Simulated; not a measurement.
# Single-point calculation of GaAs

The run: single-point calculation of GaAs (slab, 4 atoms in the cell). Method and program: DFT PBE+D3(BJ), scalar-relativistic, plane waves, PAW, PAW set soft_1, no spin polarisation.

Figures and captions count atoms from 1; the log counts them from 0 in places.

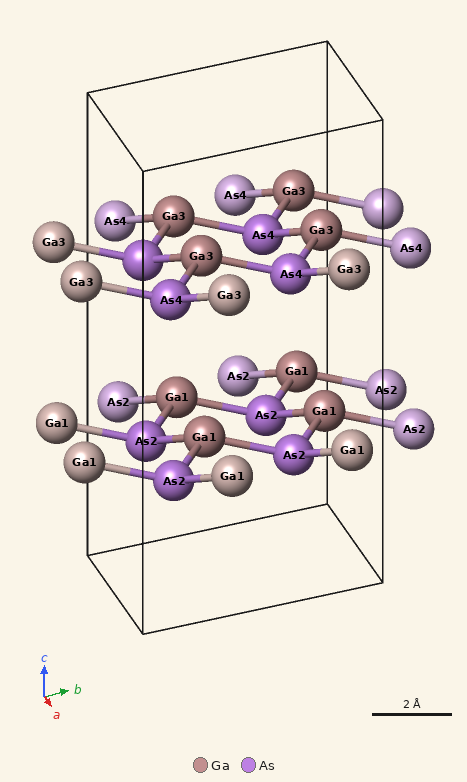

**Figure 1.** The structure as given in the input (ball-and-stick view of the 2 × 2 repeat of the cell, with the vacuum cut short, seen slightly off an axis; neighbours outside the cell are drawn fainter; atoms are numbered from 1 in the order of the input). An atom can appear more than once, as a periodic image. Near neighbours in the periodic cell (some may lie outside the picture): Ga has 3 As at 2.40 Å; As has 3 Ga at 2.40 Å.

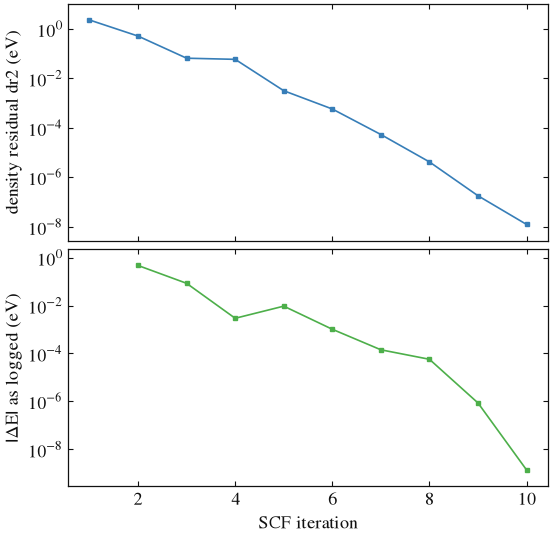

**Figure 2.** Convergence of the self-consistent field: density residual dr2 and size of the energy change against the SCF iteration. The residual falls at every step.

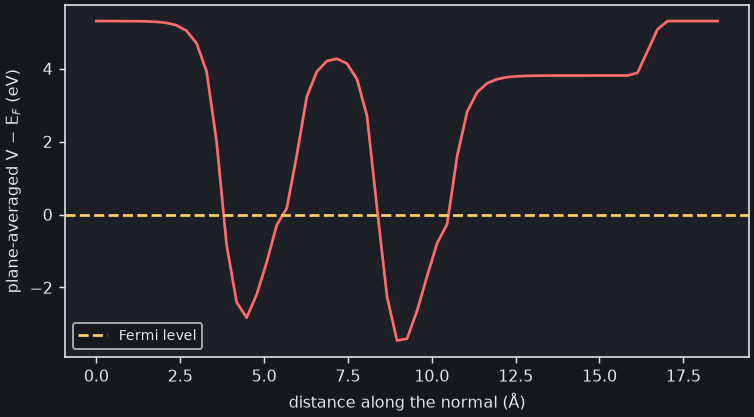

**Figure 3.** Plane average of the electrostatic potential energy of an electron across the cell, from the Fermi level. The vacuum level lies 3.81 eV above the Fermi level on the upper side and 5.30 eV on the lower.

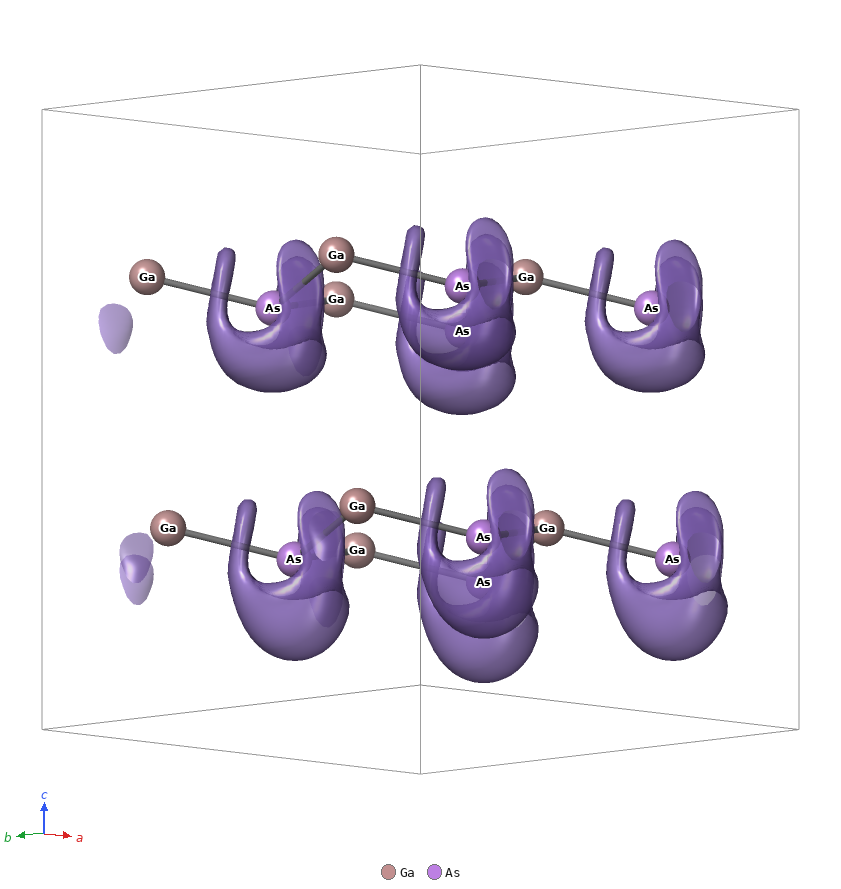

**Figure 4.** Isosurface of the electron localisation function at 0.7 (purple), seen at an oblique angle. Only the valence region is drawn (cores and ρ < 0.01 e/Å³ removed). Sticks mark near contacts. Profiles from the grid: Ga–As (2.40 Å): the ELF is about 0.70 at the midpoint. The fields are those of the smooth PAW valence density.

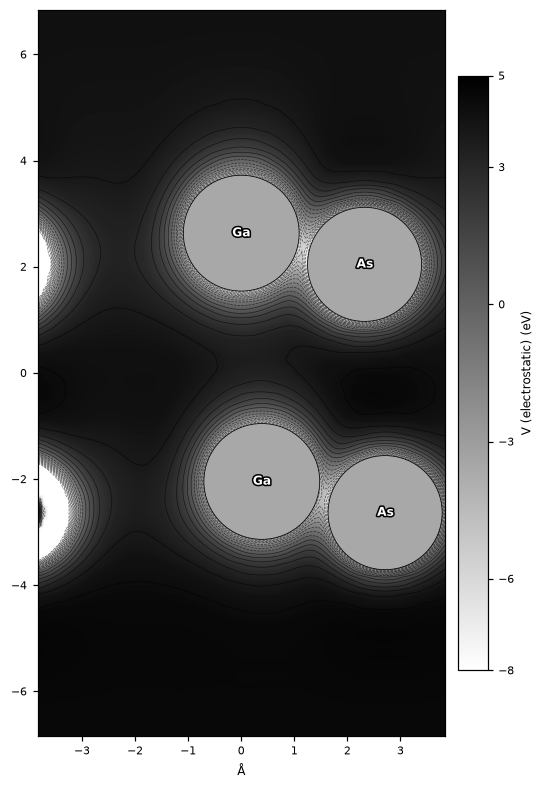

**Figure 5.** Electrostatic potential energy of an electron on the (110) plane of the calculation cell, a cut from vacuum to vacuum. Grey discs, where drawn, cover atomic cores. The section cuts through Ga and As sites.

The input that produced these results follows, with the program's output.

The input
```yaml
crystal:
  lattice:
    - [4.0241507803, 0.0, 0.0]
    - [-2.0120753902, 3.4850168044, 0.0]
    - [0.0, 0.0, 18.6752061101]
  atoms:
    - { symbol: Ga, position: [0.3333333333, 0.6666666667, 0.2724255371] }
    - { symbol: As, position: [0.6666666667, 0.3333333333, 0.240961196] }
    - { symbol: Ga, position: [0.2222222222, 1.6666666667, 0.5228968319] }
    - { symbol: As, position: [0.5555555556, 1.3333333333, 0.4914324908] }
basis:
  ecutwfc: 420
kpoints:
  mp_grid: { grid: [9, 9, 1] }
hamiltonian:
  xc: pbe
  pseudopotentials: { kind: paw, paw: { folder: soft_1 } }
  dispersion: d3bj
scf:
  occupations: { method: gaussian, width: 0.05 }
output:
  forces: true
  eigenvalues: true
  write_density: true
  write_potential: true
  elf: true
  volumetric_format: npy
efield:
  axis: 3
  dipole_correction: true
  ramp_width: 0.04
```

Run as:
```bash
dft run input.yaml --threads 1 --pin off --max-ram 3072MiB --backend cpu --events-out ev --progress --plain --runs-dir out
```

Log
```
Engine: dft, x86_64-unknown-linux-gnu
Pseudopotentials: kind: paw
Pseudopotential: Ga, paw, valence charge 13, recommended cutoff 420 eV (normal), [file]
Pseudopotential: As, paw, valence charge 15, recommended cutoff 420 eV (normal), [file]
Functional definition: PBE
  parameter kappa = 0.804
  parameter beta = 0.06672455060314922
  exchange = pbe_x(kappa = kappa, mu = beta*pi^2/3)
  correlation = pbe_c(beta = beta)
Crystal: 4 atoms, lattice volume = 261.905 Å³
Basis set: ecut = 420 eV, 5151 PW (Γ), exchange–correlation on 54×54×250 points (8 copies of the dense FFT grid, shifted against one another)
Bands: 34, of which v1, the nominal top of the filled ones, is band 28 counted from 1 (27 counted from 0)
Symmetry: 1 space group operations
Space group: P1 (ITA 1), of the structure as read, at distance tolerance 6.4e-5 Å
k-points: 41 of 81 (time reversal used)
Non-local potential: Ga, projectors of the file, l = 0: 2, l = 1: 2, l = 2: 3, l = 3: 1
Non-local potential: As, projectors of the file, l = 0: 2, l = 1: 2, l = 2: 3, l = 3: 1
PAW form: soft (Blöchl's): semilocal exchange-correlation on the pseudo side does not see the compensation charge
PAW one-centre angular grid: Ga, 590 points (default); XC on 64 Gauss nodes
PAW one-centre angular grid: As, 590 points (default); XC on 64 Gauss nodes
Initial density: superposition of atomic densities (neutral atoms: chi_scale 0, normalization atom)
Initial wavefunctions: pseudopotential atomic-orbital guess
Functional: x = pbe(κ = 0.804, μ = 0.2195149727645171), c = pbe(β = 0.06672455060314922)
SCF iter   1: F=—  HF=-17279.363692 eV  |F-HF|=—  |Δ(HF+E_count)|=         —  Δρ=2.33e-2  dr2=2.28e0  ethr=3.10e-3  p=-0.000 e·Å  D=-4.23e-6 V/Å  ΔV_dip=0.00 eV  dr2_dipole=1.88e-1  V_vac-E_F(+/−)=5.90/5.90 eV  ⟨swp⟩=6.8  Hψ=6254  notcnv=0
efield: sawtooth ramp at fractional position 0.8619 (placed from the atoms, in the widest stretch of the axis that holds none; the zero of the levels goes with the place), width 0.0400; the density the first Hamiltonian is built on has a dipole p = -0.000 e·Å; the dipole correction subtracts the counter field D = -4.23e-6 V/Å, which shifts the + side's vacuum level by +0.00 eV against the − side's; the planar-averaged density in the ramp window peaks in size at 3.8e-6 e/Å³
preconditioner: auto → Resta (q_TF=auto, 2.110 Å⁻¹)  ε∞=2.0  [insulator: Δε(μ)=1.082 eV  Ē_g=13.646 eV  σ=0.050 eV  W_gap=1.00  n_scr=54 (ndim 8)  ℏωp=13.8 eV  f_vac=0.527  D(μ)=0.00/eV (n_scr^D=0)  ε∞_Penn≈2.0  vacuum switching on, ρ_ref=1.4e-2 e/Å³]
SCF iter   2: F=—  HF=-17278.897010 eV  |F-HF|=—  |Δ(HF+E_count)|=   4.67e-1  Δρ=1.16e-2  dr2=5.10e-1  ethr=3.10e-3  p=0.206 e·Å  D=1.43e-1 V/Å  ΔV_dip=-2.66 eV  dr2_dipole=1.42e-1  V_vac-E_F(+/−)=3.62/6.28 eV  ⟨swp⟩=3.7  Hψ=2673  notcnv=0  defer=69
preconditioner: auto → LDOS  [insulator: Δε(μ)=0.307 eV  Ē_g=13.919 eV  σ=0.050 eV  W_gap=0.50  n_scr=54 (ndim 8)  ℏωp=13.8 eV  f_vac=0.538  D(μ)=0.56/eV (n_scr^D=2)  ε∞_Penn≈2.0  β→1.0]
SCF iter   3: F=—  HF=-17278.812843 eV  |F-HF|=—  |Δ(HF+E_count)|=   8.42e-2  Δρ=3.50e-3  dr2=6.51e-2  ethr=9.11e-4  p=0.122 e·Å  D=8.40e-2 V/Å  ΔV_dip=-1.57 eV  dr2_dipole=2.41e-3  V_vac-E_F(+/−)=3.96/5.53 eV  ⟨swp⟩=3.4  Hψ=2928  notcnv=0  defer=68
SCF iter   4: F=—  HF=-17278.809911 eV  |F-HF|=—  |Δ(HF+E_count)|=   2.93e-3  Δρ=2.19e-3  dr2=5.86e-2  ethr=1.16e-4  p=0.126 e·Å  D=8.73e-2 V/Å  ΔV_dip=-1.63 eV  dr2_dipole=5.51e-4  V_vac-E_F(+/−)=3.67/5.30 eV  ⟨swp⟩=3.1  Hψ=2789  notcnv=0  defer=68
SCF iter   5: F=—  HF=-17278.800514 eV  |F-HF|=—  |Δ(HF+E_count)|=   9.40e-3  Δρ=1.07e-3  dr2=3.16e-3  ethr=1.05e-4  p=0.120 e·Å  D=8.31e-2 V/Å  ΔV_dip=-1.55 eV  dr2_dipole=2.99e-4  V_vac-E_F(+/−)=3.82/5.38 eV  ⟨swp⟩=2.6  Hψ=1738  notcnv=0  defer=68
SCF iter   6: F=—  HF=-17278.799498 eV  |F-HF|=—  |Δ(HF+E_count)|=   1.02e-3  Δρ=3.56e-4  dr2=5.77e-4  ethr=5.65e-6  p=0.120 e·Å  D=8.26e-2 V/Å  ΔV_dip=-1.54 eV  dr2_dipole=1.52e-4  V_vac-E_F(+/−)=3.80/5.34 eV  ⟨swp⟩=2.0  Hψ=2064  notcnv=0  defer=68
SCF iter   7: F=—  HF=-17278.799357 eV  |F-HF|=—  |Δ(HF+E_count)|=   1.42e-4  Δρ=1.54e-4  dr2=5.37e-5  ethr=1.03e-6  p=0.117 e·Å  D=8.07e-2 V/Å  ΔV_dip=-1.51 eV  dr2_dipole=7.19e-6  V_vac-E_F(+/−)=3.81/5.31 eV  ⟨swp⟩=2.9  Hψ=2462  notcnv=0  defer=68
SCF iter   8: F=—  HF=-17278.799300 eV  |F-HF|=—  |Δ(HF+E_count)|=   5.71e-5  Δρ=2.01e-5  dr2=4.20e-6  ethr=9.59e-8  p=0.116 e·Å  D=8.03e-2 V/Å  ΔV_dip=-1.50 eV  dr2_dipole=1.93e-6  V_vac-E_F(+/−)=3.81/5.31 eV  ⟨swp⟩=2.0  Hψ=2132  notcnv=0  defer=68
SCF iter   9: F=—  HF=-17278.799299 eV  |F-HF|=—  |Δ(HF+E_count)|=   8.59e-7  Δρ=6.54e-6  dr2=1.80e-7  ethr=7.50e-9  p=0.116 e·Å  D=8.00e-2 V/Å  ΔV_dip=-1.49 eV  dr2_dipole=2.51e-9  V_vac-E_F(+/−)=3.81/5.30 eV  ⟨swp⟩=2.0  Hψ=1572  notcnv=0  defer=68
SCF iter  10: F=-17278.799299 eV  HF=-17278.799299 eV  |F-HF|=5.01e-9  |Δ(HF+E_count)|=   1.38e-9  Δρ=2.20e-6  dr2=1.25e-8  ethr=1.79e-10  p=0.116 e·Å  D=8.00e-2 V/Å  ΔV_dip=-1.49 eV  dr2_dipole=2.28e-10  V_vac-E_F(+/−)=3.81/5.30 eV  ⟨swp⟩=18.0  Hψ=11707  notcnv=0
SCF 1 converged in 10 iterations: F = -17278.799299 eV  dr2 = 1.25e-8
  greatest PAW one-centre occupation: 0.999 electrons in one spin orbital (limit 2), on the As atom at site 3 (counted from 0), in its partial waves of l = 2
WARN: The output density's exchange-correlation potential varies sharply where the density is thin. Do not read a vacuum level from v_tot or v_xc, or from such a field of the output density. On a cell that repeats whose density bears no net charge and no dipole along the vacuum's axis use v_es (v_loc + v_h of the components); under efield.dipole_correction with no amplitude use v_es + v_field, which holds any external_charges[].barrier, or the levels of the report's work_function block, which leave it out; under a non-zero efield.amplitude the vacuum is tilted and has no level; on a cell that repeats and bears such a dipole with no correction it is tilted too, and efield.dipole_correction with no amplitude gives each side of its ramp a level where efield: is served; in a cell that repeats whose density bears a net charge (total_charge, or a fill off its count) it is curved and has none; of a slab under crystal.periodic whose density bears no net charge use v_es, which has a level on each side, short of where the two are joined; of another it falls or rises all the way out and has none; of a slab beside external_charges read slab_vacuum_level instead, which it has where they leave it neutral. The grid or the basis barely resolves most such structure, and the values can differ between equally converged runs; as a rule a tighter scf.convergence.dr2_threshold does not remove it. Where the density itself ripples (under the LDA too) a higher basis.ecutwfc lessens it. The files hold the spikes' plane waves up to the density's cutoff. Files: v_tot_of_output_density and the like, and their columns of v_z.tsv (output.write_potential); v_xc_of_output_density and the like, and their columns of v_comp_z.tsv (output.write_potential_components). Measured: with its Gaussian average of σ = 0.25 Å subtracted twice, the exchange-correlation potential is over 0.1 eV at 15 of the grid points where the equally averaged density (valence and model cores) is under 1e-3 e/Å³, and 0.251 eV at the most among them, at an averaged density of 3.1e-8 e/Å³. The input density's (outcome.potential() and, of a run that writes arrays, v_tot and v_xc) is over 0.1 eV, so measured, at 2 points of its own thin density, 0.109 eV at the most. See output.write_potential in the manual, Limitations
SCF converged after 10 iterations
Free energy (F): -17278.799299 eV
Harris-Foulkes:  -17278.799299 eV  (|F-HF|=5.01e-9)
Internal energy: -17278.799299 eV  (E = F + TS)
E sigma→0 (E₀):  -17278.799299 eV
Fermi energy:    -0.218211 eV
Dipole field:    D = 0.079953 V/Å  (p = 0.115723 e·Å, saw-weighted, corrected)
Work function:   Φ+ = 3.8099 eV   Φ− = 5.3031 eV
Levels:          The Fermi level and band energies are counted from a zero that moves with the ramp; work functions are not
--- Per-component energies (eV) ---
  E_band       = -1094.319832
  E_kinetic    = 415.040024
  E_local      = -28486.946386  (includes V_loc(G=0)·N_el)
  E_nonlocal   = -975.818193
  E_hartree    = 14619.446820
  E_xc         = -265.465808
  E_vxc        = -256.344238  (∫ρ·V_xc dr)
  E_paw        = -8004.679949  (= ΣΔE_a)
  E_vpaw       = -1029.249157  (= ΣTr[D̂ρ^β])
  E_aug_tail   = -0.000430  (compensation charges beyond the density's cutoff)
  E_efield     = 0.004626  (sawtooth field / dipole correction)
  E_vefield    = 0.103214  (∫n·V_field dr)
  E_ewald      = 5420.297915
  E_disp       = -0.677919  (pairwise vdW)
  E_smearing   = -0.000000  (= −TS)
  E_closure    = -0.000000  (closes the sum)
  Σ components = -17278.799299   (vs F -17278.799299, Δ=0.00e0)
--- Forces (eV/Å), atoms counted from 1 ---
  atom   1  Ga    -0.00116601    -0.00165957     0.05144653
  atom   2  As     0.01943502    -0.00058869     0.01154339
  atom   3  Ga     0.00686626    -0.00180846     0.00380397
  atom   4  As    -0.02513478     0.00405661    -0.06673356
  max |Σ_I F_I| component: 6.03e-5 eV/Å
--- Band table (eV; the first three rows and the last of 41) ---
  k-point 0: bands = ["-35.7403", "-35.7402", "-35.7060", "-35.7060", "-35.7028", "-34.9998", "-34.9996", "-34.9618", "-34.9616", "-34.9573", "-15.6674", "-15.5680", "-15.5677", "-15.5083", "-15.5076", "-14.9408", "-14.8406", "-14.8404", "-14.7799", "-14.7796", "-12.3652", "-11.6235", "-3.8319", "-2.9119", "-1.3234", "-1.3218", "-0.5832", "-0.5830", "-0.0011", "0.7370", "2.1563", "3.5185", "3.8332", "3.8372"]
  k-point 1: bands = ["-35.7403", "-35.7401", "-35.7061", "-35.7060", "-35.7028", "-34.9998", "-34.9995", "-34.9618", "-34.9617", "-34.9572", "-15.6636", "-15.5715", "-15.5668", "-15.5097", "-15.5047", "-14.9370", "-14.8442", "-14.8395", "-14.7816", "-14.7765", "-12.2491", "-11.5074", "-3.8781", "-3.0940", "-2.3222", "-1.6165", "-1.5531", "-0.8143", "0.9719", "1.7447", "2.3132", "3.5083", "3.7535", "4.2409"]
  k-point 2: bands = ["-35.7404", "-35.7397", "-35.7062", "-35.7060", "-35.7025", "-34.9999", "-34.9992", "-34.9619", "-34.9617", "-34.9570", "-15.6557", "-15.5797", "-15.5648", "-15.5139", "-15.4959", "-14.9288", "-14.8526", "-14.8377", "-14.7859", "-14.7676", "-11.9159", "-11.1743", "-4.7655", "-4.0486", "-2.8212", "-2.0328", "-1.9045", "-1.2936", "1.3952", "2.1479", "2.3639", "3.2253", "4.1509", "4.8064"]
  k-point 40: bands = ["-35.7404", "-35.7393", "-35.7063", "-35.7060", "-35.7021", "-35.0000", "-34.9987", "-34.9620", "-34.9618", "-34.9566", "-15.6467", "-15.5886", "-15.5641", "-15.5199", "-15.4808", "-14.9193", "-14.8618", "-14.8371", "-14.7918", "-14.7524", "-11.1252", "-10.3836", "-6.6545", "-5.9179", "-3.1522", "-2.4149", "-2.0144", "-1.0964", "1.0087", "1.7254", "2.3705", "3.0458", "4.7425", "5.4058"]
```

Key numbers

```tsv
quantity	value
outcome	converged
electrons treated	56
free energy	−17278.7993 eV
work function, top face	3.81 eV
work function, bottom face	5.30 eV
Fermi energy	−0.218 eV
gap on the k-point mesh	0.44 eV
work function (upper face)	3.81 eV
largest force (length of the vector)	0.071 eV/Å
hardware	1 thread of Intel Xeon (Granite Rapids), 32 GiB of memory available, shared host
wall time	22 s
peak memory	0.63 GiB
```

Remarks

Warnings of the run: the exchange-correlation potential is rough where the density is thin.
